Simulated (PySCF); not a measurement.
C4H6F2GeO

Input file:

```
{"job": {"kind": "uv", "xc": "B3LYP", "basis": "def2-SVPD", "nstates": 8, "ntriplets": 3}, "charge": 0, "multiplicity": 1}
C     -2.606276    -0.068177    -0.015832
C     -1.469376    -0.084415     0.974345
O     -1.630821    -0.149059     2.167509
C     -0.134024    -0.013493     0.329096
C      1.038223     0.009427     0.964502
F      1.119505    -0.032038     2.300491
Ge     2.809360     0.102616     0.108715
F      2.393531     0.158300    -1.587169
H     -2.515894    -0.917664    -0.690148
H     -3.557105    -0.117021     0.507543
H     -2.560946     0.842033    -0.610703
H     -0.103721     0.025982    -0.750458
H      3.567526     1.379493     0.332731
H      3.649340    -1.136456     0.227237
```

Command:

```sh
OMP_NUM_THREADS=1 python probes_run.py task.json out
```

Geometry: GFN2-xTB.

Level of theory: B3LYP/def2-SVPD, SCF density, gas phase in PySCF 2.14.0.

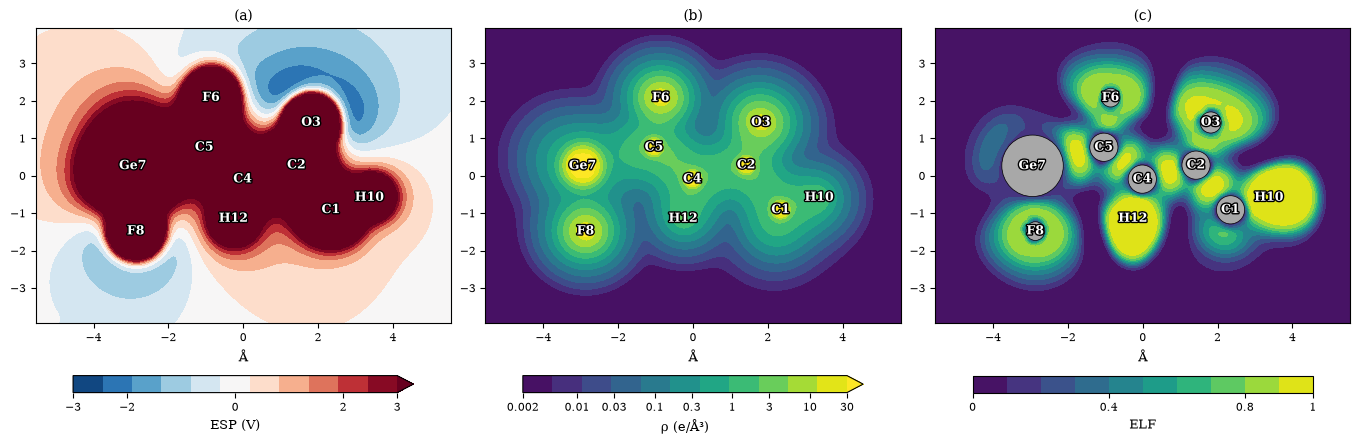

Figure 1. (a) molecular electrostatic potential; (b) electron density; (c) electron localisation function on the plane of atoms C1, C2 and O3. Grey discs cover the atomic cores in the ELF map.

> What do the fields say about this system?

- Atoms in the plane: C, O, F, Ge and H.
- C–O (1.21 Å): ρ at the midpoint is about 3.4 e/Å³; the ELF peaks at about 0.85 between the atoms (a short, multiple covalent bond).
- C–C (1.33 Å): ρ is about 2.3 e/Å³ halfway; the ELF peaks at about 0.95 between the atoms: a multiple bond.
- C–F (1.34 Å): ρ is about 2.3 e/Å³ halfway, with its minimum of 1.7 e/Å³ about 0.5 Å from C; the ELF peaks at about 0.85 between the atoms (a polar covalent bond).
- Ge–F (1.75 Å): ρ at the midpoint is about 0.89 e/Å³; the ELF peaks at about 0.85 in the valence shell of F, 0.6 Å from its nucleus, and is about 0.20 at the midpoint.
- C–Ge (1.97 Å): ρ at the midpoint is about 0.89 e/Å³; the ELF peaks at about 0.95 in the valence shell of C, 0.7 Å from its nucleus, and is about 0.75 at the midpoint.
- The ELF also peaks beside F8, O3 and F6, away from the bonds: lone-pair regions.
- In this plane, outside the dense part of the molecule, the potential is most negative (−2.2 V) near O3.

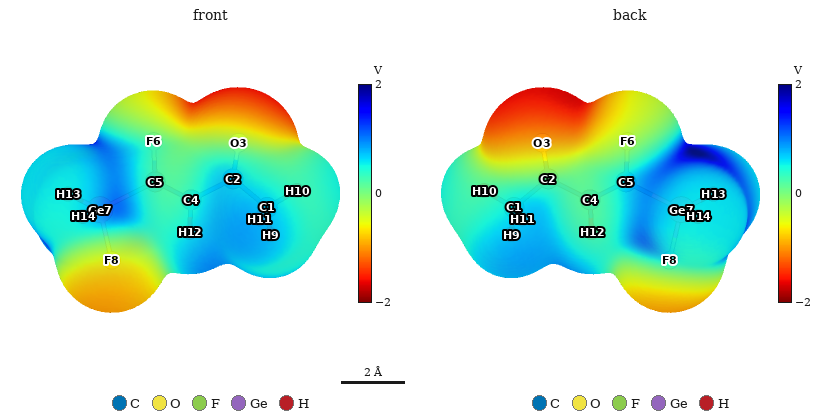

Figure 2. The electrostatic potential painted on the density surface at 0.001 e/bohr³, seen from the front and from behind; the colour scale runs from red (negative) to blue (positive).

> Which sites attract a positive test charge, and which a negative one?

A positive charge is drawn to the negative regions and a negative charge to the positive ones. The most negative region (about −1.6 V) lies over O3, the most positive (about +1.9 V) over Ge7. O3 is a likely acceptor of a hydrogen bond.

> What dipole moment does the calculation give?

Its dipole moment is 2.07 D.

Time and hardware: the TDDFT B3LYP/def2-SVPD run behind this (14 atoms in its input) took 1.9 min of wall time on one thread of Arm Neoverse N1, with a peak memory of 0.94 GiB. The host was shared with other jobs, which can slow a run.
